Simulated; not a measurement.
# Binding across the interface in twisted Janus MoSSe bilayer, 21.79° (42 atoms): runs compared

Aim: the interaction energy between the two parts of twisted Janus MoSSe bilayer, 21.79° (42 atoms) and its distance dependence.

Computed with an electronic-structure code: Kohn-Sham DFT, RPBE+D4, PAW (set soft_2), plane waves.

### Step 1. The cell as built

The cell holds 42 atoms: 14 Mo, 14 S and 14 Se. Its edges and angles: a = 8.519 Å, b = 8.519 Å, c = 21.660 Å, α = 90.0°, β = 90.0°, γ = 120.0°. It derives from MoSeS (Janus MoSSe). Janus MoSSe (a = 3.22 Å) under Janus MoSSe (a = 3.22 Å), bilayer, commensurate cell of 7 unit cells a layer, twist 21.79 deg; facing planes 3.2 Å apart; 12 Å of vacuum; layers as built, displaced by a Gaussian of 0.01 Å. Regions: layer 1, 21 atoms (7 Mo, 7 S and 7 Se); layer 2, 21 atoms (7 Mo, 7 S and 7 Se). Vacuum lies along c.

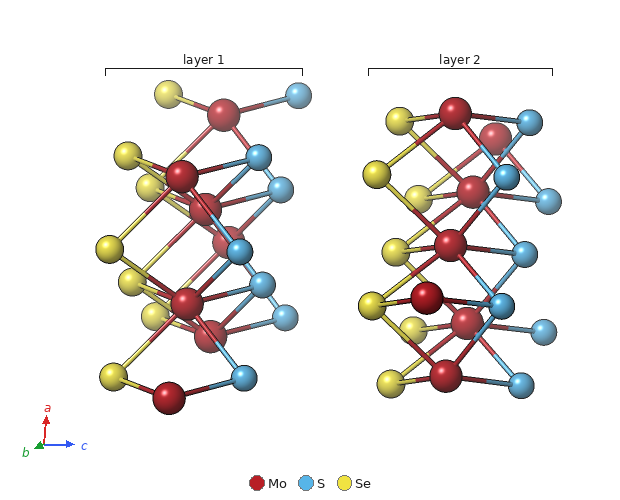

The cell as built.

### Step 2. The reference run

The reference is a single point at the end of the relaxation.

The parts (lower: layer 1 and upper: layer 2) keep their atoms where they stand in it, and shifted cells move the upper part rigidly.

Its input, with most atom lines left out:

```yaml
crystal:
  lattice:
    - [8.5193, 0.0, 0.0]
    - [-4.25965, 7.37793, 0.0]
    - [0.0, 0.0, 21.66]
  atoms:
    - { symbol: Mo, position: [0.18943, 0.23766, 0.35811] }
    - { symbol: S, position: [0.23934, 0.04768, 0.42746] }
    - { symbol: Se, position: [0.23818, 0.04728, 0.27946] }
    - { symbol: Mo, position: [0.33315, 0.66733, 0.35825] }
    - { symbol: S, position: [0.37866, 0.47632, 0.4284] }
    - { symbol: Se, position: [0.38014, 0.47612, 0.27947] }
    - { symbol: Mo, position: [0.47771, 0.09595, 0.35812] }
    [... atom lines 8 to 42 left out ...]
kpoints:
  mp_grid: { grid: [3, 3, 1] }
hamiltonian:
  xc: rpbe
  dispersion: d4
scf:
  occupations: { method: gaussian, width: 0.025 }
output:
  forces: true
  populations: true
  dos:
    method: { smearing: { sigma: 0.08 } }
    de: 0.1
    projected:
      site_lists:
        Mo: [Mo]
        S: [S]
        Se: [Se]
        layer_1: [0, 1, 2, 3, 4, 5, 6, 7, 8, 9, 10, 11, 12, 13, 14, 15, 16, 17, 18, 19, 20]
        layer_2: [21, 22, 23, 24, 25, 26, 27, 28, 29, 30, 31, 32, 33, 34, 35, 36, 37, 38, 39, 40, 41]
  eigenvalues: true
  write_density: true
  write_potential: true
  volumetric_format: npy
  elf: true
```

- free energy per atom: -3782.7828 eV/atom
- r.m.s. force component: 0.00741 eV/Å

Filled and empty levels are parted by 0.925 eV (on the run's k-points); a semilocal functional tends to put such gaps too low.

### Step 3. The runs

Each row is one run, on 4 threads of Arm Neoverse V1, shared host. The free energy is the program's total, comparable only between runs with the same functional, potentials and atoms, or as a whole against its parts.

| run | atoms | outcome | ionic steps, all passes | free energy (eV) | time | host memory (GiB) |
| --- | --- | --- | --- | --- | --- | --- |
| Single point at the start | 42 | converged | - | -158876.742 | 2 min | 6.6 |
| Relaxation | 42 | converged | 4 | -158876.877 | 5.1 min | 6.8 |
| Single point at the relaxed geometry | 42 | converged | - | -158876.877 | 2.9 min | 7.2 |
| The lower part alone | 21 | converged | - | -79437.535 | 54 s | 4.0 |
| The upper part alone | 21 | converged | - | -79437.536 | 61 s | 4.0 |
| Upper part moved by +0.3 Å | 42 | converged | - | -158876.761 | 1.8 min | 6.8 |
| Upper part moved by -0.3 Å | 42 | converged | - | -158876.556 | 1.9 min | 6.9 |
| Upper part moved by +0.8 Å | 42 | converged | - | -158876.340 | 2.1 min | 6.8 |
| Upper part moved by +1.6 Å | 42 | converged | - | -158875.816 | 1.7 min | 6.8 |
| Upper part moved by +3 Å | 42 | converged | - | -158875.405 | 1.8 min | 6.8 |
| Whole cell, r2SCAN+rVV10 | 42 | converged | - | -158909.135 | 5 min | 11 |
| Lower part, r2SCAN+rVV10 | 21 | converged | - | -79454.090 | 2.9 min | 7.1 |
| Upper part, r2SCAN+rVV10 | 21 | converged | - | -79454.092 | 2.9 min | 7.1 |

In some runs the program notes that the exchange-correlation potential is rough where the density is thin. Further notices: relaxed geometry near dispersion switch.

### Step 4. Interaction energy

Whole cell less its two parts, each frozen at the geometry of the whole and solved in the same cell with the same functional, so that energy zeros cancel. The upper part is 'layer 2' and the lower part 'layer 1'. The nearest atoms of the two parts stand 3.16 Å apart. The face is 62.85 Å².

| functional | interaction energy (eV) | of it, the added dispersion term (eV) | per area (meV/Å²) | per area (J/m²) | per atom of the upper part (meV) |
| --- | --- | --- | --- | --- | --- |
| RPBE+D4 | -1.806 | -3.134 | -28.7 | -0.46 | -86.0 |
| r2SCAN+rVV10 | -0.953 | - | -15.2 | -0.24 | -45.4 |

### Step 5. Energy against separation

The upper part is moved rigidly along the normal from its place in the reference.

| shift (Å) | energy change (eV) | per area (meV/Å²) | share of the binding lost (%) | gap (eV) |
| --- | --- | --- | --- | --- |
| -0.3 | 0.321 | 5.11 | - | 0.688 |
| +0.0 | 0.000 | 0.00 | - | 0.925 |
| +0.3 | 0.116 | 1.85 | 6 | 1.06 |
| +0.8 | 0.537 | 8.54 | 30 | 1.15 |
| +1.6 | 1.061 | 16.89 | 59 | 1.24 |
| +3.0 | 1.472 | 23.42 | 82 | 1.43 |

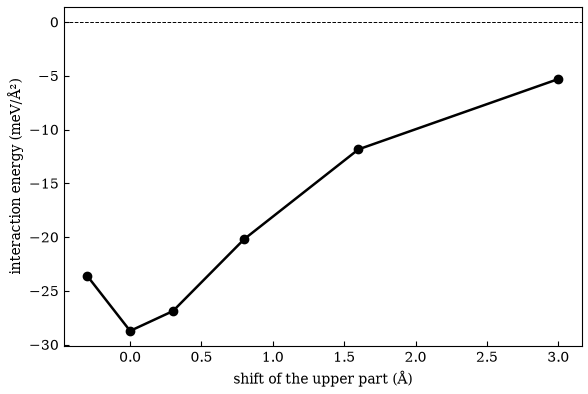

Interaction energy against the shift of the upper part; zero is the parts apart.

### Step 6. Levels of whole and parts

| cell | gap (eV) | vacuum level at the upper face, over the highest filled level, or over E_F where no gap is given (eV) | moment (μB) |
| --- | --- | --- | --- |
| whole | 0.925 | - | no spin |
| lower part | 1.65 | - | no spin |
| upper part | 1.65 | - | no spin |

A dash marks a cell without a clear gap, or without a flat potential in the vacuum.

### Step 7. Findings

The parts bind with 28.7 meV/Å² (1.81 eV for the cell) at the level RPBE+D4, the size of van der Waals binding between sheets. The added dispersion term contributes -3.134 eV, the functional itself 1.328 eV. At this one geometry the functionals range from -28.7 (RPBE+D4) to -15.2 meV/Å² (r2SCAN+rVV10). The curvature over ±0.3 Å is 1.2×10²⁰ N/m³, and the energy rises faster on the near side. At +3.0 Å, 82 % of the binding is lost; the shift also narrows the vacuum to the periodic image. On the run's k-points the gap of the whole, 0.925 eV, lies 0.73 eV under the smaller of the parts'.

Caveats: The functionals run at their own default cutoffs. The parts are frozen, so the energy of their deformation isn't counted. No correction is made for dipoles across the vacuum, and the parts also feel their periodic images through it. The relaxed geometry lies near a switch of the dispersion model's C6 values, so it may be an artefact of their interpolation. The slab bears a dipole and has periodic images along its normal, so a spurious field crosses the vacuum.

The DFT runs together took 32 min of wall time.

[Logs are printed without paths, hosts, clocks, repeated set-up lines and the standing remarks that a program may print on its own settings, such as how far it seeks lower states.]

[Hosts, paths, dates, database ids (printed as entryN), source tags and the programs' standing remarks are cut or masked in the printed files.]
